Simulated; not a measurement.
**ScAg: single-point calculation**

- system: ScAg (2 atoms in the cell)
- method: DFT PBE, scalar-relativistic, plane waves, PAW, no spin polarisation

Figures and captions count atoms from 1; the log counts them from 0 in places.

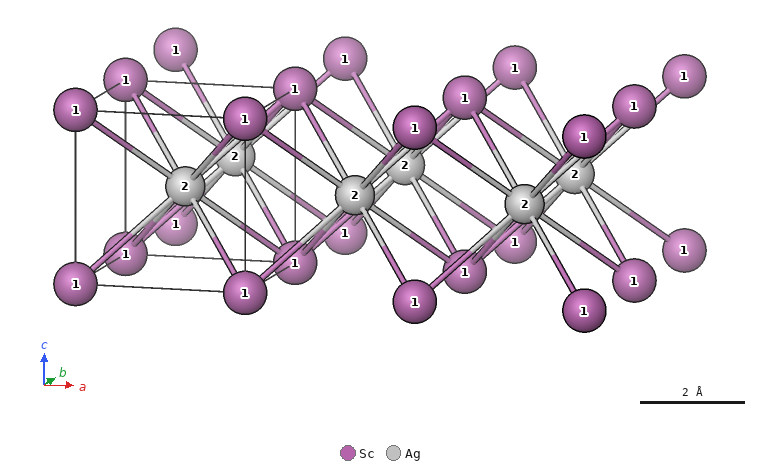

*The structure (ball-and-stick view of the cell of the calculation, repeated 3 × 2 × 1, seen slightly off an axis; atoms are numbered from 1 in the order of the input).*

## Input file
```yaml
crystal:
  lattice:
    - [3.4233347545, 0.0, 0.0]
    - [0.0, 3.4233347545, 0.0]
    - [0.0, 0.0, 3.4233347545]
  atoms:
    - { symbol: Sc, position: [0.0, 0.0, 0.0] }
    - { symbol: Ag, position: [0.5, 0.5, 0.5] }
basis:
  ecutwfc: 420
  ecutrho_ratio: 4
kpoints:
  mp_grid: { grid: [10, 10, 10] }
hamiltonian:
  xc: pbe
scf:
  occupations: { method: gaussian, width: 0.05 }
output:
  forces: true
  stress: true
  eigenvalues: true
```

Run as:
```bash
dft run input.yaml --threads 8 --pin off --max-ram 15360MiB --backend cpu --events-out ev --progress --plain --runs-dir out
```

## The program's output
```
Engine: dft, x86_64-unknown-linux-gnu
Pseudopotentials: kind: paw
Pseudopotential: Sc, paw, valence charge 11, recommended cutoff 420 eV (normal), Sc.paw
Pseudopotential: Ag, paw, valence charge 19, recommended cutoff 420 eV (normal), Ag.paw
Functional definition: PBE
  parameter kappa = 0.804
  parameter beta = 0.06672455060314922
  exchange = pbe_x(kappa = kappa, mu = beta*pi^2/3)
  correlation = pbe_c(beta = beta)
Crystal: 2 atoms, lattice volume = 40.119 Å³
Basis set: ecut = 420 eV, 751 PW (Γ), exchange–correlation on 48×48×48 points (8 copies of the dense FFT grid, shifted against one another)
Bands: 19, of which v1, the nominal top of the filled ones, is band 15 counted from 1 (14 counted from 0)
Symmetry: 48 space group operations
Space group: Pm-3m (ITA 221), of the structure as read, at distance tolerance 3.4e-5 Å
k-points: 56 of 1000
Non-local potential: Sc, projectors of the file, l = 0: 3, l = 1: 2, l = 2: 3, l = 3: 1
Non-local potential: Ag, projectors of the file, l = 0: 3, l = 1: 2, l = 2: 2, l = 3: 1
PAW form: soft (Blöchl's): semilocal exchange-correlation on the pseudo side does not see the compensation charge
PAW one-centre angular grid: Sc, 590 points (default); XC on 64 Gauss nodes
PAW one-centre angular grid: Ag, 590 points (default); XC on 64 Gauss nodes
Initial density: superposition of atomic densities (neutral atoms: chi_scale 0, normalization atom), corrected by the library's trained network
Initial wavefunctions: pseudopotential atomic-orbital guess
Functional: x = pbe(κ = 0.804, μ = 0.2195149727645171), c = pbe(β = 0.06672455060314922)
SCF iter   1: F=—  HF=-9726.939525 eV  |F-HF|=—  |Δ(HF+E_count)|=         —  Δρ=3.13e-3  dr2=7.06e-3  ethr=1.77e-3  ⟨swp⟩=3.6  Hψ=4099  notcnv=0
preconditioner: auto → Kerker (q_TF=auto, 2.599 Å⁻¹)  [metal: Δε(μ)=0.022 eV  Ē_g=5.792 eV  σ=0.050 eV  W_gap=0.25  n_scr=18 (ndim 8)  ℏωp=21.9 eV  f_vac=0.000  D(μ)=1.61/eV (n_scr^D=18)]
SCF iter   2: F=—  HF=-9726.938303 eV  |F-HF|=—  |Δ(HF+E_count)|=   1.22e-3  Δρ=1.43e-3  dr2=1.41e-3  ethr=2.35e-5  ⟨swp⟩=2.0  Hψ=1705  notcnv=0  defer=10
SCF iter   3: F=—  HF=-9726.937961 eV  |F-HF|=—  |Δ(HF+E_count)|=   3.41e-4  Δρ=4.35e-4  dr2=7.99e-5  ethr=4.69e-6  ⟨swp⟩=2.0  Hψ=1230  notcnv=0  defer=10
SCF iter   4: F=—  HF=-9726.937911 eV  |F-HF|=—  |Δ(HF+E_count)|=   4.97e-5  Δρ=1.42e-4  dr2=5.96e-6  ethr=2.66e-7  ⟨swp⟩=2.1  Hψ=1268  notcnv=0  defer=10
SCF iter   5: F=—  HF=-9726.937911 eV  |F-HF|=—  |Δ(HF+E_count)|=   4.90e-7  Δρ=4.02e-5  dr2=4.89e-7  ethr=1.99e-8  ⟨swp⟩=2.2  Hψ=1785  notcnv=0  defer=10
SCF iter   6: F=-9726.937911 eV  HF=-9726.937911 eV  |F-HF|=4.42e-9  |Δ(HF+E_count)|=   1.01e-7  Δρ=8.63e-6  dr2=2.96e-8  ethr=3.33e-10  ⟨swp⟩=4.5  Hψ=3397  notcnv=0
SCF 1 converged in 6 iterations: F = -9726.937911 eV  dr2 = 2.96e-8
  greatest PAW one-centre occupation: 1.001 electrons in one spin orbital (limit 2), on the Ag atom at site 1 (counted from 0), in its partial waves of l = 0
```

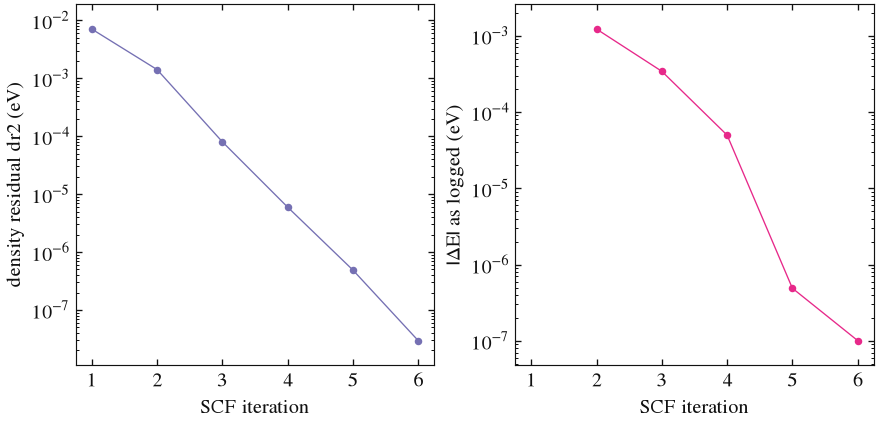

*Convergence of the self-consistent field: density residual dr2 and size of the energy change against the SCF iteration.*

The residual falls at every step.

```
SCF converged after 6 iterations
Free energy (F): -9726.937911 eV
Harris-Foulkes:  -9726.937911 eV  (|F-HF|=4.42e-9)
Internal energy: -9726.935780 eV  (E = F + TS)
E sigma→0 (E₀):  -9726.936845 eV
Entropy (-TS):   -0.002131 eV (-1.066 meV/atom)
Fermi energy:    13.528968 eV
--- Per-component energies (eV) ---
  E_band       = -446.765360
  E_kinetic    = 787.321179
  E_local      = -3390.093404  (includes V_loc(G=0)·N_el)
  E_nonlocal   = 159.317594
  E_hartree    = 1442.983877
  E_xc         = -290.292086
  E_vxc        = -365.507877  (∫ρ·V_xc dr)
  E_paw        = -4854.939556  (= ΣΔE_a)
  E_vpaw       = -523.772710  (= ΣTr[D̂ρ^β])
  E_aug_tail   = 0.000329  (compensation charges beyond the density's cutoff)
  E_ewald      = -3581.233712
  E_smearing   = -0.002131  (= −TS)
  E_closure    = -0.000000  (closes the sum)
  Σ components = -9726.937911   (vs F -9726.937911, Δ=0.00e0)
--- Forces (eV/Å), atoms counted from 1 ---
  atom   1  Sc    -0.00000000     0.00000000    -0.00000000
  atom   2  Ag     0.00000000     0.00000000     0.00000000
  max |Σ_I F_I| component: 8.30e-29 eV/Å
--- Stress (GPa, compression-positive) ---
        1.157775       0.000000       0.000000
        0.000000       1.157775      -0.000000
        0.000000      -0.000000       1.157775
  P = ⅓ Tr σ = 1.1578 GPa (11.578 kbar)
--- Band table (eV; the first three rows and the last of 56) ---
  k-point 0: bands = ["-79.0512", "-42.4930", "-42.4930", "-42.4930", "-36.5880", "-15.1320", "-15.1320", "-15.1320", "6.7343", "7.8682", "7.8682", "8.8627", "8.8627", "8.8627", "14.0562", "14.0562", "16.1472", "16.1472", "16.1472"]
  k-point 1: bands = ["-79.0512", "-42.4940", "-42.4929", "-42.4929", "-36.5868", "-15.1455", "-15.1311", "-15.1311", "6.8851", "7.8967", "7.9321", "8.8414", "8.8414", "8.8736", "14.0161", "14.0484", "15.9219", "15.9219", "16.1254"]
  k-point 2: bands = ["-79.0511", "-42.4967", "-42.4927", "-42.4927", "-36.5838", "-15.1807", "-15.1287", "-15.1287", "7.3047", "7.9732", "8.1301", "8.7863", "8.7863", "8.9025", "13.9007", "13.9085", "15.4570", "15.4570", "16.0683"]
  k-point 55: bands = ["-79.0501", "-42.5013", "-42.5013", "-42.5013", "-36.5555", "-15.2392", "-15.2392", "-15.2392", "8.1608", "8.1608", "8.1608", "9.4019", "9.4019", "12.3166", "12.3166", "12.3166", "16.6699", "16.6699", "17.1781"]
```

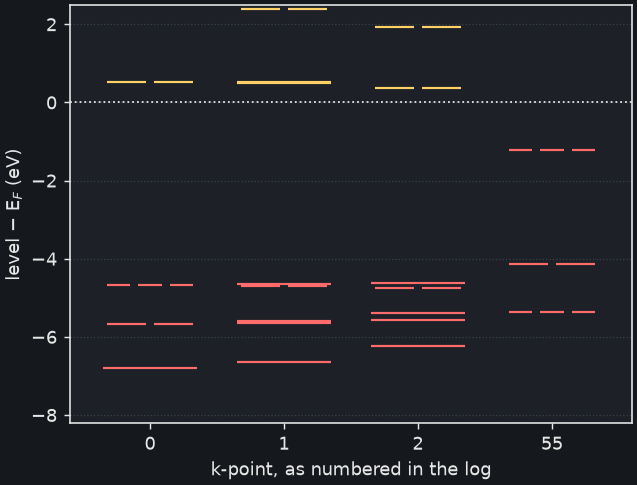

*Kohn–Sham levels near the Fermi level (dotted) at the few k-points that the log prints; levels within 0.02 eV of each other stand side by side.*

The system is metallic on the full mesh.

## Results in brief

| quantity | value |
| --- | --- |
| outcome | converged |
| space group (tolerance 0.01 Å) | Pm-3m (221) |
| electrons treated | 30 |
| free energy | −9726.9379 eV |
| Fermi energy | 13.529 eV |
| gap on the k-point mesh | none (metallic) |
| pressure | 1.16 GPa |
| largest force (length of the vector) | under 0.001 eV/Å |
| hardware | 8 threads of Intel Xeon @ 2.50GHz (Skylake/Cascade Lake), 32 GiB of memory available, shared host |
| wall time | 0.52 s (CPU time 2.2 s) |
| peak memory | 0.45 GiB |
